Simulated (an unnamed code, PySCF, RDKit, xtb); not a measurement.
**[CH5FSi2]+: a search for the lowest isomer**

Only the formula [CH5FSi2]+ is given (charge +1, odd number of electrons). Aim: find the structure of lowest free energy at 298.15 K, then its properties.

The funnel: GFN2-xTB relaxations, single points with a density functional, relaxations at B3LYP/6-31G*, harmonic vibrations, and a last energy at a higher level. All values are calculated.

5 further runs of the same task are left out: 1 that didn't finish, 4 set aside as unsound or not needed.

### Step 1. Drawing up candidates

A program enumerates the bonding patterns with one Lewis structure each (two rings at most, one unusual centre or charged pair), with their diastereomers. O–O, O–halogen and N–halogen bonds and N–N–N chains are not drawn. That gives 14 candidates.

| label | SMILES | spin |
| --- | --- | --- |
| c041 | [CH2][SiH+][SiH2]F | doublet |
| c191 | FC[SiH][SiH2+] | doublet |
| c293 | [CH2][Si@H](F)[SiH2+] | doublet |
| c333 | F[CH][SiH2][SiH2+] | doublet |
| c362 | F[C]([SiH2+])[SiH3] | doublet |
| c381 | F[SiH]C[SiH2+] | doublet |
| c399 | C[SiH][SiH+]F | doublet |
| c412 | [CH2][Si+](F)[SiH3] | doublet |
| c454 | F[SiH2][CH][SiH2+] | doublet |
| c543 | F[CH][SiH+][SiH3] | doublet |
| c559 | [CH2][SiH2][SiH+]F | doublet |
| c607 | FC([SiH2])[SiH2+] | doublet |
| c608 | C[Si](F)[SiH2+] | doublet |
| c957 | F[SiH+][CH][SiH3] | doublet |

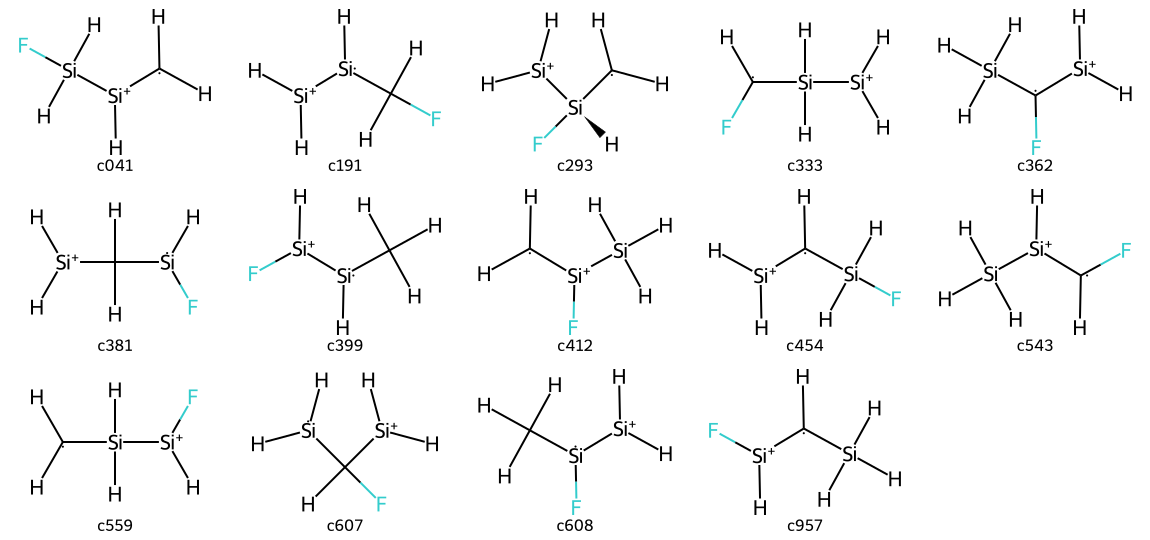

Structural formulas of the candidates.

Candidates are built by distance geometry, with a force field where one applies, in up to four conformers (letters a to d). 6 starts with atoms placed at random are added, to find patterns that the rules miss.

### Step 2. Cheap relaxation of all starts

All 49 starts are relaxed the same way. One of them, c759 (atoms placed at random), in full:

start.xyz

```xyz
9
c759
C     -0.171020    -1.519740     1.857310
F     -0.143870    -1.270560     0.187680
Si     0.619750     0.542110    -0.761070
Si    -1.816200     1.668810     0.259600
H      0.092730    -0.488310     1.142390
H      0.352230     1.850840    -0.156010
H     -0.690890    -0.233720    -1.516820
H      2.151000    -0.005860    -1.323400
H      0.597710     0.261790     0.625100
```

The run is started by

```sh
$ xtb start.xyz --gfn 2 --opt --chrg 1 --uhf 1
```

Log, shortened:

```text
* xtb version 6.7.1
[...]
          :  # basis functions                  33          :
[...]
          :  # electrons                        23          :
[...]
          :  Hamiltonian                  GFN2-xTB          :
[...]
          :  net charge                          1          :
          :  unpaired electrons                  1          :
[...]
   *** convergence criteria satisfied after 83 iterations ***
[...]
   *** GEOMETRY OPTIMIZATION CONVERGED AFTER 90 ITERATIONS ***
[...]
   *** convergence criteria satisfied after 3 iterations ***
[...]
         ::                     SUMMARY                     ::
         :::::::::::::::::::::::::::::::::::::::::::::::::::::
         :: total energy             -12.308415045251 Eh    ::
         :: gradient norm              0.000589473518 Eh/a0 ::
         :: HOMO-LUMO gap              0.351360685305 eV    ::
         ::.................................................::
         :: SCC energy               -12.384432971395 Eh    ::
         :: -> isotropic ES            0.100396822407 Eh    ::
         :: -> anisotropic ES         -0.006655740591 Eh    ::
         :: -> anisotropic XC         -0.008728460151 Eh    ::
         :: -> dispersion             -0.004120358148 Eh    ::
         :: repulsion energy           0.076017926144 Eh    ::
         :: add. restraining           0.000000000000 Eh    ::
         :: total charge               0.999999999999 e     ::
         :::::::::::::::::::::::::::::::::::::::::::::::::::::
[...]
        12        0.9989           -0.5083688             -13.8334 (HOMO)
        13        0.0011           -0.4954566             -13.4821 (LUMO)
[...]
          | TOTAL ENERGY              -12.308415045251 Eh   |
          | GRADIENT NORM               0.000589473518 Eh/α |
          | HOMO-LUMO GAP               0.351360685305 eV   |
           -------------------------------------------------
[...]
```

### Step 3. Distinct minima at GFN2-xTB

49 of the 49 relaxations converged; 21 ended on a minimum already found. 28 distinct structures remain, the lowest 22 here:

| label | start | SMILES after | spin | energy (kcal/mol) | note |
| --- | --- | --- | --- | --- | --- |
| c399b | drawn | C[SiH][SiH+]F | doublet | 0.0 |  |
| c399c | drawn | C[SiH][SiH+]F | doublet | 0.4 |  |
| c608b | drawn | C[Si](F)[SiH2+] | doublet | 1.9 |  |
| c500 | random and drawn | F[SiH]C[SiH2+] | doublet | 12.6 |  |
| c381c | drawn and random | [F][SiH]1[CH2][SiH2]1 ‡ | doublet | 13.8 |  |
| c454a | drawn | F[SiH2][CH][SiH2+] | doublet | 18.2 |  |
| c381a | drawn | F[SiH]C[SiH2+] | doublet | 18.7 |  |
| c454b | drawn | F[SiH2][CH][SiH2+] | doublet | 21.3 |  |
| c454c | drawn | F[SiH2][CH][SiH2+] | doublet | 22.4 |  |
| c041c | drawn | [CH2][SiH+][SiH2]F | doublet | 24.5 |  |
| c041d | drawn | [CH2][SiH+][SiH2]F | doublet | 24.5 |  |
| c041b | drawn | [CH2][SiH+][SiH2]F | doublet | 24.5 |  |
| c957b | drawn and random | F[SiH+][CH][SiH3] | doublet | 26.7 |  |
| c412b | drawn | [CH2][Si+](F)[SiH3] | doublet | 30.5 |  |
| c559a | drawn | [CH2][SiH2][SiH+]F | doublet | 34.0 |  |
| c559b | drawn | [CH2][SiH2][SiH+]F | doublet | 34.0 |  |
| c559c | drawn | [CH2][SiH2][SiH+]F | doublet | 34.3 |  |
| c293b | drawn | [CH2][Si@H](F)[SiH2+] | doublet | 36.0 |  |
| c191c | drawn | FC[SiH][SiH2+] | doublet | 45.8 |  |
| c390 | random | [F][Si][CH][SiH2].[H][H] ‡ | doublet | 59.7 | fell apart |
| c607b | drawn | FC([SiH2])[SiH2+] | doublet | 61.8 |  |
| c362b | drawn | F[C]([SiH2+])[SiH3] | doublet | 63.7 |  |

‡ marks the bonded skeleton alone, with all bonds drawn single: no Lewis structure was assigned that passes a check against the bond lengths.

GFN2-xTB has no spin polarisation, so it can't rank spin states and is rough for open shells.

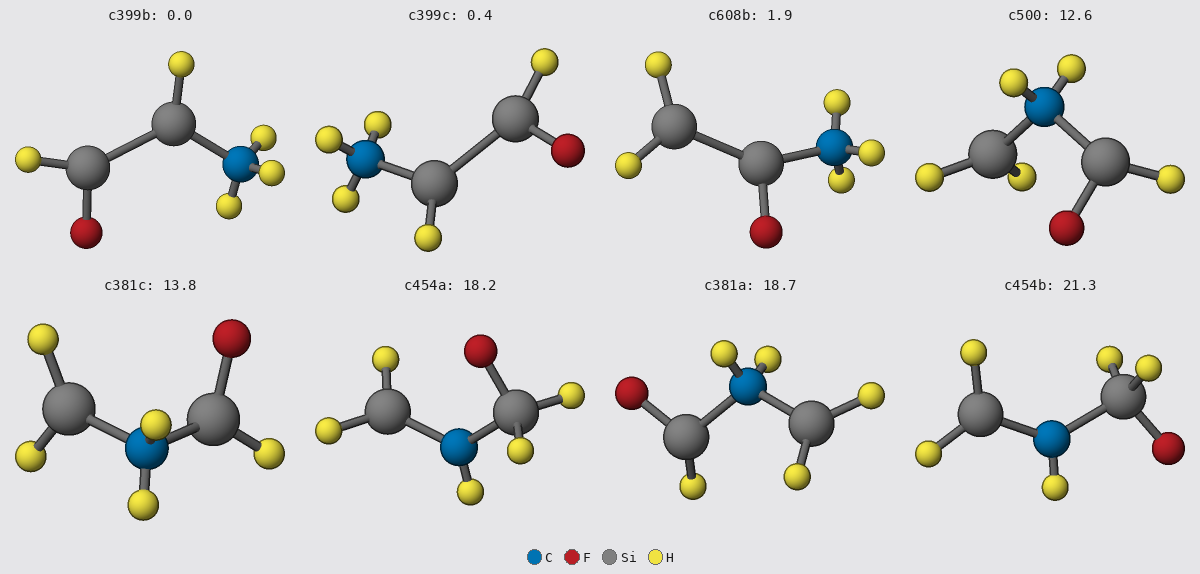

The 8 lowest minima that did not fall apart, with their GFN2-xTB energies in kcal/mol.

### Step 4. Second filter: single points

A choice of the minima (the low ones first, few conformers of a pattern, up to a cap) and the lowest that fell apart get a single point at r2SCAN-D4/def2-SVP on the tight-binding geometry, and one at HF/STO-3G for comparison. Within 40 kcal/mol but not screened, among others: c381a, c454c, c041b, c559c. The first, c399b:

input.yaml

```yaml
basis:
  gaussian:
    orbitals: def2-SVP
crystal:
  periodic: [false, false, false]
  atoms:
    - {symbol: C, position_ang: [-0.887517, 2.497605, 0.550497]}
    - {symbol: F, position_ang: [-2.141457, -0.546003, -1.510066]}
    - {symbol: Si, position_ang: [-0.094860, 0.781034, 0.527487]}
    - {symbol: Si, position_ang: [-0.719095, -0.886058, -0.863111]}
    - {symbol: H, position_ang: [-0.954524, 2.876213, 1.572989]}
    - {symbol: H, position_ang: [-1.895069, 2.483075, 0.132553]}
    - {symbol: H, position_ang: [-0.296676, 3.211063, -0.026177]}
    - {symbol: H, position_ang: [1.200000, 0.604854, 1.181147]}
    - {symbol: H, position_ang: [-0.503818, -2.261890, -1.259782]}
scf:
  lower_state_search: "off"
total_charge: 1
output: {orbitals: {seedname: orbitals}}
hamiltonian:
  xc: r2scan
  dispersion: d4
magnetization:
  spin_polarized: true
  initial_magnetization: 1
```

The run is started by

```sh
$ dft run input.yaml --threads 1 --pin off --max-ram 2610MiB --events-out events.jsonl --progress --plain --runs-dir runs
```

Log, shortened:

```text
Warning: RAYON_NUM_THREADS=1 ignored (pool sized by the plan → 1); use --threads N
Functional definition: r2SCAN
  name "r2SCAN"
[...]
988 factors; their error is unknown
[...]
mean field -19571.54309482 eV, -719.2409426661 hartree, gradient 6.2e-6 eV, S^2 0.757232; 0 other end points of the search recorded, 0 dependent functions left out
reference -19571.54310604 eV, -719.2409430787 hartree; 24, 23 occupied and 65, 66 virtual orbitals, 988 factors
Total energy: -19571.58247925 eV, -719.2423900173 hartree
Checks for a lower state left out: stability, starts, cluster_reference, orbital_swaps, neighbouring_geometries, increment
```

Wall time 4.2 s (1 thread of Intel Xeon Platinum 8259CL at 2.50GHz (Skylake/Cascade Lake), shared host); peak memory 0.13 GiB.

Relative energies in kcal/mol, each column from its lowest structure that stays in one piece:

| label | SMILES | spin | GFN2-xTB | HF/STO-3G | r2SCAN-D4/def2-SVP |
| --- | --- | --- | --- | --- | --- |
| c608b | C[Si](F)[SiH2+] | doublet | 1.9 | 0.0 | 0.0 |
| c399b | C[SiH][SiH+]F | doublet | 0.0 | 5.1 | 4.2 |
| c399c | C[SiH][SiH+]F | doublet | 0.4 | 4.4 | 4.4 |
| c381c | [F][SiH]1[CH2][SiH2]1 ‡ | doublet | 13.8 | 26.8 | 10.5 |
| c500 | F[SiH]C[SiH2+] | doublet | 12.6 | 21.1 | 15.0 |
| c412b | [CH2][Si+](F)[SiH3] | doublet | 30.5 | 1.8 | 21.2 |
| c957b | F[SiH+][CH][SiH3] | doublet | 26.7 | 11.7 | 23.9 |
| c454b | F[SiH2][CH][SiH2+] | doublet | 21.3 | 18.3 | 25.9 |
| c454a | F[SiH2][CH][SiH2+] | doublet | 18.2 | 19.6 | 28.0 |
| c559a | [CH2][SiH2][SiH+]F | doublet | 34.0 | 13.5 | 32.0 |
| c559b | [CH2][SiH2][SiH+]F | doublet | 34.0 | 13.7 | 32.7 |
| c041d | [CH2][SiH+][SiH2]F | doublet | 24.5 | 18.0 | 32.7 |
| c041c | [CH2][SiH+][SiH2]F | doublet | 24.5 | 17.9 | 32.8 |
| c293b | [CH2][Si@H](F)[SiH2+] | doublet | 36.0 | 21.3 | 38.0 |
| c390 | [F][Si][CH][SiH2].[H][H] ‡ | doublet | 59.7 | 75.2 | 52.1 |

‡ marks the bonded skeleton alone, with all bonds drawn single: no Lewis structure was assigned that passes a check against the bond lengths.

### Step 5. Third filter: density-functional geometries

5 candidates are relaxed at B3LYP/6-31G* (chosen among the lowest in one piece). The first, c608b:

input.yaml

```yaml
crystal:
  periodic: [false, false, false]
  atoms:
    - {symbol: C, position_ang: [0.979180, -0.203502, -0.666831]}
    - {symbol: F, position_ang: [2.877575, -2.065462, 0.100900]}
    - {symbol: Si, position_ang: [1.757383, -1.135335, 0.771495]}
    - {symbol: Si, position_ang: [1.937579, -1.358973, 3.012231]}
    - {symbol: H, position_ang: [1.735546, 0.407785, -1.168624]}
    - {symbol: H, position_ang: [0.603559, -0.921543, -1.404550]}
    - {symbol: H, position_ang: [0.156340, 0.445712, -0.372496]}
    - {symbol: H, position_ang: [0.994459, -0.633662, 3.855599]}
    - {symbol: H, position_ang: [2.755775, -2.410811, 3.615312]}
basis:
  gaussian:
    orbitals: 6-31G_st_-spherical.json
total_charge: 1
relax:
  f_tol: 0.003
magnetization:
  spin_polarized: true
  initial_magnetization: 1
hamiltonian:
  xc: {name: B3LYP}
```

The basis set 6-31G* is read from a file made from the Basis Set Exchange's data (not shown).

The run is started by

```sh
$ dft run input.yaml --threads 1 --pin off --max-ram 2610MiB --events-out events.jsonl --progress --plain --runs-dir runs
```

Log, shortened:

```text
Warning: RAYON_NUM_THREADS=1 ignored (pool sized by the plan → 1); use --threads N
[...]
Functional definition: B3LYP
  name "B3LYP"
[...]
819 factors; integrals over basis functions are off by at most 5.6e-4 eV
[...]
mean field -19582.97453244 eV, -719.6610402504 hartree, gradient 4.4e-5 eV, S^2 0.752829; 0 other end points of the search recorded, 0 dependent functions left out
[...]
Atom 4 at     1.694862     0.428523    -1.088266 Å, force     0.000010    -0.000474     0.000769 eV/Å
Atom 5 at     0.488380    -0.855126    -1.289990 Å, force     0.000292     0.001128     0.000465 eV/Å
Atom 6 at     0.246939     0.397388    -0.037837 Å, force     0.002040    -0.001139    -0.001177 eV/Å
Atom 7 at     0.815374    -0.544593     3.561421 Å, force    -0.000076    -0.000138     0.000524 eV/Å
Atom 8 at     2.699301    -2.307482     3.606236 Å, force     0.000486    -0.000654     0.000312 eV/Å
Dipole moment:    -0.375257     0.321015     0.326446 e Å
```

It took 79 s on 1 thread of Intel Xeon Platinum 8259CL at 2.50GHz (Skylake/Cascade Lake), shared host; peak memory 0.22 GiB.

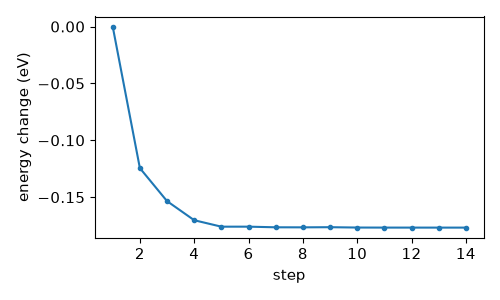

Energy along the run, all evaluated steps.

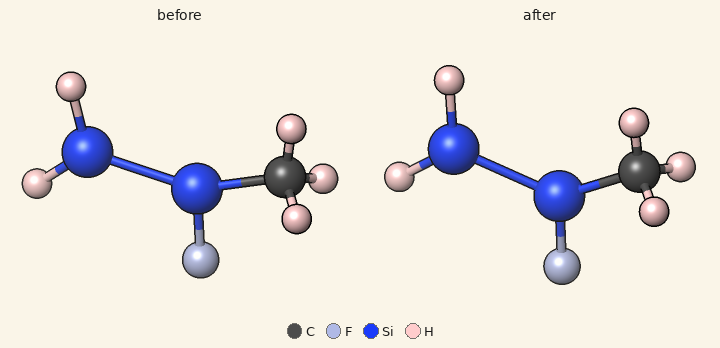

Before and after, at one scale.

After the run. Bond lengths: C1–Si3 1.843 Å, F2–Si3 1.588 Å, Si3–Si4 2.264 Å, C1–H5 1.098 Å, C1–H6 1.098 Å, C1–H7 1.095 Å, Si4–H8 1.474 Å, Si4–H9 1.473 Å. Some angles: C1–Si3–F2 115.3°, C1–Si3–Si4 130.0°, F2–Si3–Si4 114.2°, Si3–C1–H5 109.6°, Si3–C1–H6 109.6°, Si3–C1–H7 111.5°, Si3–Si4–H8 116.6°, Si3–Si4–H9 118.3°, H5–C1–H6 107.7°, H5–C1–H7 109.3°.

### Step 6. Ranking at B3LYP/6-31G*

| label | spin | r2SCAN-D4/def2-SVP (kcal/mol) | B3LYP/6-31G*, relaxed (kcal/mol) | time |
| --- | --- | --- | --- | --- |
| c608b | doublet | 0.0 | 0.0 | 79 s |
| c399b | doublet | 4.2 | 3.9 | 1.8 min |
| c399c | doublet | 4.4 | 4.4 | 2 min |
| c381c | doublet | 10.5 | 10.3 | 60 s |
| c500 | doublet | 15.0 | 12.9 | 1.8 min |

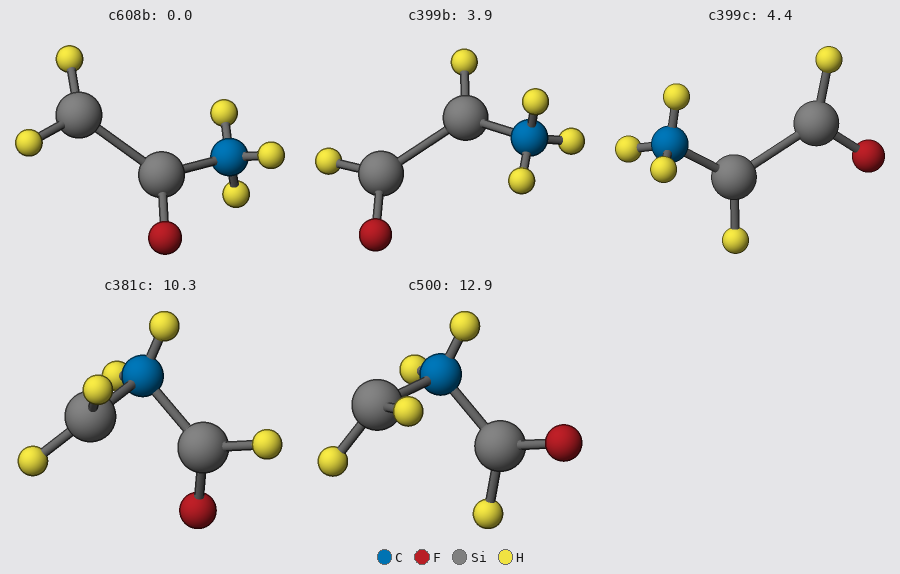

The relaxed structures, with energies at B3LYP/6-31G* in kcal/mol.

### Step 7. Vibrations and thermal terms

The lowest few in one piece go on as finalists (c381c, c500 drop out). Harmonic vibrations at B3LYP/6-31G* test each finalist and give the zero-point energy and the thermal terms. The first, c608b:

input.yaml

```yaml
crystal:
  periodic: [false, false, false]
  atoms:
    - {symbol: C, position_ang: [0.992252, -0.220933, -0.548619]}
    - {symbol: F, position_ang: [3.029089, -2.214156, -0.005839]}
    - {symbol: Si, position_ang: [1.920126, -1.279776, 0.640866]}
    - {symbol: Si, position_ang: [1.911072, -1.279637, 2.905064]}
    - {symbol: H, position_ang: [1.694862, 0.428523, -1.088266]}
    - {symbol: H, position_ang: [0.488380, -0.855126, -1.289990]}
    - {symbol: H, position_ang: [0.246939, 0.397388, -0.037837]}
    - {symbol: H, position_ang: [0.815374, -0.544593, 3.561421]}
    - {symbol: H, position_ang: [2.699301, -2.307482, 3.606236]}
basis:
  gaussian: {orbitals: 6-31G_st_-spherical.json}
total_charge: 1
magnetization: {spin_polarized: true, initial_magnetization: 1}
hamiltonian: {xc: {name: B3LYP}}
scf: {lower_state_search: off}
phonons: {}
```

The basis set 6-31G* is read from a file made from the Basis Set Exchange's data (not shown).

The run is started by

```sh
$ dft run input.yaml --threads 1 --pin off --max-ram 2610MiB --events-out events.jsonl --progress --plain --runs-dir runs
```

Log, shortened:

```text
Warning: RAYON_NUM_THREADS=1 ignored (pool sized by the plan → 1); use --threads N
[... 2 set-up lines as earlier in the session ...]
[...]
817 factors; integrals over basis functions are off by at most 5.5e-4 eV
[...]
mean field -19583.15133361 eV, -719.6675375734 hartree, gradient 2.0e-6 eV, S^2 0.752847; 0 other end points of the search recorded, 0 dependent functions left out
[...]
Atom 7 at     0.815374    -0.544593     3.561421 Å, force    -0.000079    -0.000119     0.000520 eV/Å
Atom 8 at     2.699301    -2.307482     3.606236 Å, force     0.000489    -0.000635     0.000332 eV/Å
Dipole moment:    -0.375259     0.321015     0.326442 e Å
Vibrations: 88.68 131.47 145.54 221.80 234.45 282.32 455.65 497.46 743.60 767.41 831.57 878.77 992.89 1331.35 1447.67 1452.94 2311.51 2365.72 3042.42 3115.78 3149.30 cm⁻¹, zero-point energy 1.518081 eV
Checks for a lower state left out: stability, starts, cluster_reference, orbital_swaps, neighbouring_geometries, increment
```

It took 3.2 min on 1 thread of Intel Xeon Platinum 8259CL at 2.50GHz (Skylake/Cascade Lake), shared host; peak memory 0.18 GiB.

### Step 8. Thermal terms of the finalists

At 298.15 K and 1 atm, ideal gas, rigid rotor and harmonic oscillator:

| label | SMILES | spin | point group | lowest mode (cm⁻¹) | zero-point (kcal/mol) | G − E (kcal/mol) |
| --- | --- | --- | --- | --- | --- | --- |
| c608b | C[Si](F)[SiH2+] | doublet | C1 | 89 | 35.0 | 14.5 |
| c399b | C[SiH][SiH+]F | doublet | Cs | 27 | 35.3 | 14.5 |
| c399c | C[SiH][SiH+]F | doublet | Cs | 18 | 35.2 | 14.2 |

Chiral structures get −RT ln 2 for their mirror image.

### Step 9. Energies at the top level

Single points at CCSD(T)/def2-SVP + MP2/def2-TZVPP - MP2/def2-SVP on the refined geometries decide the order.

c608b, CCSD(T)/def2-SVP:

Edit input.yaml of step 7 so:

```diff
@@ -1 +1,3 @@
+basis:
+  gaussian: {orbitals: def2-SVP}
 crystal:
@@ -12,8 +14,5 @@
     - {symbol: H, position_ang: [2.699301, -2.307482, 3.606236]}
-basis:
-  gaussian: {orbitals: 6-31G_st_-spherical.json}
 total_charge: 1
 magnetization: {spin_polarized: true, initial_magnetization: 1}
-hamiltonian: {xc: {name: B3LYP}}
-scf: {lower_state_search: off}
-phonons: {}
+correlation: {method: ccsd_t, frozen_orbitals: {F: 1, C: 1, H: 0, Si: 5}}
+scf: {omitted_lower_state_checks: [cluster_reference]}
```

The run is started by

```sh
$ dft run input.yaml --threads 1 --pin off --max-ram 2610MiB --events-out events.jsonl --progress --plain --runs-dir runs
```

Log, shortened:

```text
Warning: RAYON_NUM_THREADS=1 ignored (pool sized by the plan → 1); use --threads N
Functional definition: HF
  name "HF"
[...]
866 factors; integrals over basis functions are off by at most 1.1e-3 eV
[...]
mean field -19525.30118241 eV, -717.5415837291 hartree, gradient 3.8e-6 eV, S^2 0.761512; 2 other end points of the search recorded, 0 dependent functions left out
12 core orbitals not correlated: weight in the atoms' cores, before any rotation towards them, 1.000 or more for the frozen orbitals, at most 0.000 for the correlated occupied ones
reference -19525.30118241 eV, -717.5415837291 hartree; 12, 11 occupied and 65, 66 virtual orbitals, 866 factors
second order -13.26581880 eV of doubles, -0.00000000 eV of singles
cycle   1  -14.00655168 eV  change   -7.4e-1 eV  update   9.8e-2
[...]
cycle  11  -14.51701527 eV  change    2.3e-6 eV  update   1.4e-5
perturbative correction -0.37002847 eV, -0.0135982954 hartree
Total energy: -19540.18822615 eV, -718.0886724958 hartree
Checks for a lower state left out: cluster_reference
```

Run time: 26 s. Hardware: 1 thread of Intel Xeon Platinum 8259CL at 2.50GHz (Skylake/Cascade Lake), shared host; peak memory 0.55 GiB.

### Step 10. c608b at MP2/def2-TZVPP

Edit input.yaml of step 9 so:

```diff
@@ -1,3 +1 @@
-basis:
-  gaussian: {orbitals: def2-SVP}
 crystal:
@@ -14,5 +12,11 @@
     - {symbol: H, position_ang: [2.699301, -2.307482, 3.606236]}
+basis:
+  gaussian:
+    orbitals: def2-TZVPP
+correlation:
+  method: mp2
+  frozen_orbitals: {F: 1, C: 1, H: 0, Si: 5}
 total_charge: 1
-magnetization: {spin_polarized: true, initial_magnetization: 1}
-correlation: {method: ccsd_t, frozen_orbitals: {F: 1, C: 1, H: 0, Si: 5}}
-scf: {omitted_lower_state_checks: [cluster_reference]}
+magnetization:
+  spin_polarized: true
+  initial_magnetization: 1
```

The run is started by

```sh
$ dft run input.yaml --threads 1 --pin off --max-ram 2610MiB --events-out events.jsonl --progress --plain --runs-dir runs
```

Log, shortened:

```text
Warning: RAYON_NUM_THREADS=1 ignored (pool sized by the plan → 1); use --threads N
[... 2 set-up lines as earlier in the session ...]
[...]
1261 factors; integrals over basis functions are off by at most 8.1e-4 eV
[...]
mean field -19535.90518453 eV, -717.9312736194 hartree, gradient 2.7e-6 eV, S^2 0.764522; 1 other end points of the search recorded, 0 dependent functions left out
12 core orbitals not correlated: weight in the atoms' cores, before any rotation towards them, 1.000 or more for the frozen orbitals, at most 0.000 for the correlated occupied ones
reference -19535.90518453 eV, -717.9312736194 hartree; 12, 11 occupied and 192, 193 virtual orbitals, 1261 factors
second order -16.87438007 eV of doubles, -0.00000000 eV of singles
Total energy: -19552.77956460 eV, -718.5513956489 hartree
```

Wall time 16 s (1 thread of Intel Xeon Platinum 8259CL at 2.50GHz (Skylake/Cascade Lake), shared host); peak memory 0.46 GiB.

[end of part 1 of 2]
